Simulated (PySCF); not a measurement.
# NMR shielding calculation, with input and output: C₆H₉N

The run: NMR shielding calculation of C₆H₉N (cyclopentanecarbonitrile). Method and program: GIAO PBE0/pcSseg-1 NMR shielding, non-relativistic, gas phase (PySCF 2.14.0).

The geometry comes from this level: GFN2-xTB. It belongs to a series of runs on one base structure; here: PBE0/pcSseg-1; damp 0.1. Figures and captions count atoms from 1; the log counts them from 0 in places.

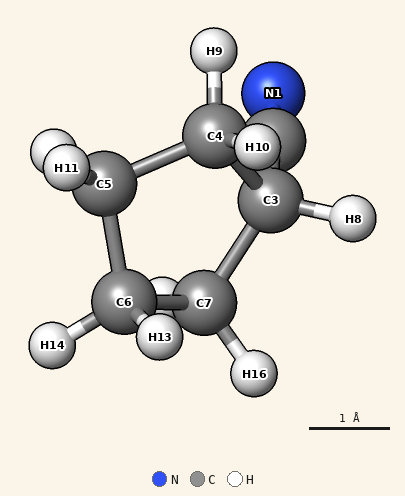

Fig. 1: The structure (ball-and-stick view, seen at a tilt; atoms are numbered from 1 in the order of the input). Bond lengths as drawn: C–C 1.44 to 1.55 Å, C–H 1.09 Å and C–N 1.14 Å.

The input
```
{"job": {"kind": "nmr", "xc": "PBE0", "basis": "pcSseg-1", "pop": true, "scf": {"damp": 0.1}}, "charge": 0, "multiplicity": 1}
N      2.746826     0.625635    -1.566665
C      1.998202     0.469552    -0.716213
C      1.033934     0.266862     0.335069
C     -0.156482     1.240412     0.174110
C     -1.268962     0.386021    -0.427669
C     -1.080832    -0.959171     0.266388
C      0.435490    -1.159394     0.250035
H      1.543977     0.430287     1.289192
H      0.100241     2.096006    -0.450334
H     -0.458944     1.610143     1.154728
H     -2.256018     0.814284    -0.259995
H     -1.115632     0.274136    -1.502360
H     -1.442177    -0.897051     1.294581
H     -1.606848    -1.770010    -0.234627
H      0.739659    -1.630019    -0.687091
H      0.779966    -1.788749     1.069441
```

The first line tells a small driver script what to run in PySCF; the rest is the geometry in Å.

Run on 1 CPU thread, shared host.

Run as:
```bash
OMP_NUM_THREADS=1 python <driver script> task.json out
```

The program's output
```
damping 0.10 in the first 6 cycles
final grid: 126592 points
cycle   1  E = -288.3552017250  dE =  9.055e-01  |g| = 4.688e-01  |ddm| = 3.547e+00
cycle   2  E = -288.2828331182  dE =  7.237e-02  |g| = 7.667e-01  |ddm| = 1.008e+00
cycle   3  E = -288.0118368627  dE =  2.710e-01  |g| = 1.377e+00  |ddm| = 1.377e+00
cycle   4  E = -287.1344278438  dE =  8.774e-01  |g| = 2.275e+00  |ddm| = 3.671e+00
cycle   5  E = -285.9256391122  dE =  1.209e+00  |g| = 3.344e+00  |ddm| = 4.613e+00
cycle   6  E = -278.8368218039  dE =  7.089e+00  |g| = 5.358e+00  |ddm| = 1.142e+01
cycle   7  E = -252.0122716005  dE =  2.682e+01  |g| = 8.980e+00  |ddm| = 6.072e+01
cycle   8  E = -286.7236155632  dE = -3.471e+01  |g| = 2.575e+00  |ddm| = 6.335e+01
cycle   9  E = -287.9596663648  dE = -1.236e+00  |g| = 1.321e+00  |ddm| = 4.472e+00
cycle  10  E = -288.3845856410  dE = -4.249e-01  |g| = 3.379e-01  |ddm| = 1.473e+00
cycle  11  E = -288.4080484082  dE = -2.346e-02  |g| = 1.285e-01  |ddm| = 3.344e-01
cycle  12  E = -288.4119284487  dE = -3.880e-03  |g| = 2.274e-02  |ddm| = 1.462e-01
cycle  13  E = -288.4120424133  dE = -1.140e-04  |g| = 7.686e-03  |ddm| = 2.684e-02
cycle  14  E = -288.4120537822  dE = -1.137e-05  |g| = 2.972e-03  |ddm| = 7.570e-03
cycle  15  E = -288.4120557876  dE = -2.005e-06  |g| = 5.291e-04  |ddm| = 3.541e-03
cycle  16  E = -288.4120558513  dE = -6.377e-08  |g| = 6.805e-05  |ddm| = 5.267e-04
cycle  17  E = -288.4120558524  dE = -1.089e-09  |g| = 1.694e-05  |ddm| = 9.881e-05
cycle  18  E = -288.4120558525  dE = -6.821e-11  |g| = 5.484e-06  |ddm| = 2.382e-05
converged SCF energy = -288.4120558525

GIAO shielding tensors (ppm)
atom      isotropic    diamagn.    paramagn.     s11        s22        s33       span
  0 N      -26.019     340.268    -366.287   -192.473   -169.128    283.544    476.017
  1 C       57.247     260.004    -202.758    -68.802    -56.330    296.872    365.674
  2 C      161.516     249.161     -87.645    137.496    172.667    174.386     36.890
  3 C      150.172     246.710     -96.538    120.698    161.379    168.439     47.742
  4 C      156.448     247.264     -90.816    132.075    165.634    171.635     39.560
  5 C      155.264     247.774     -92.510    129.300    163.934    172.559     43.259
  6 C      151.348     246.390     -95.042    121.446    159.465    173.133     51.687
  7 H       29.058      29.254      -0.196     25.269     26.210     35.696     10.427
  8 H       29.557      29.973      -0.416     25.032     27.845     35.794     10.762
  9 H       29.918      30.439      -0.521     24.838     27.970     36.946     12.108
 10 H       29.900      29.569       0.332     25.061     27.007     37.633     12.572
 11 H       30.017      30.559      -0.542     26.008     27.720     36.323     10.315
 12 H       30.348      30.443      -0.095     25.539     27.959     37.546     12.007
 13 H       29.750      29.549       0.202     25.060     26.884     37.308     12.248
 14 H       29.798      30.348      -0.550     24.691     29.033     35.669     10.977
 15 H       29.444      29.638      -0.194     24.572     27.635     36.124     11.552
```

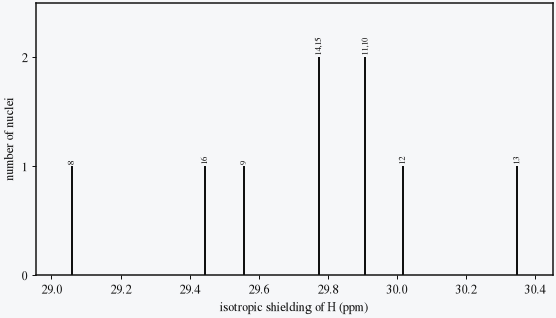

Fig. 2: Isotropic shieldings of the hydrogen nuclei in this fixed geometry, labelled by atom number; shielding grows to the right, so chemical shift grows to the left. The least shielded is H8 (29.1 ppm), the most shielded H13 (30.3 ppm).

Key numbers

| quantity | value |
| --- | --- |
| outcome | converged |
| total energy | −288.412056 hartree |
| HOMO | −9.03 eV |
| LUMO | 0.57 eV |
| dipole moment | 4.27 D |
| isotropic shielding, N | −26.0 ppm |
| isotropic shielding, C | 57.2 to 161.5 ppm |
| isotropic shielding, H | 29.1 to 30.3 ppm |
| wall time | 21 s |
| peak memory | 0.71 GiB |

Remarks

Settings noted for this run: PBE0/pcSseg-1; damp 0.1.

Hardware used: one thread of Intel Xeon 6975P-C. The machine was shared with other jobs.
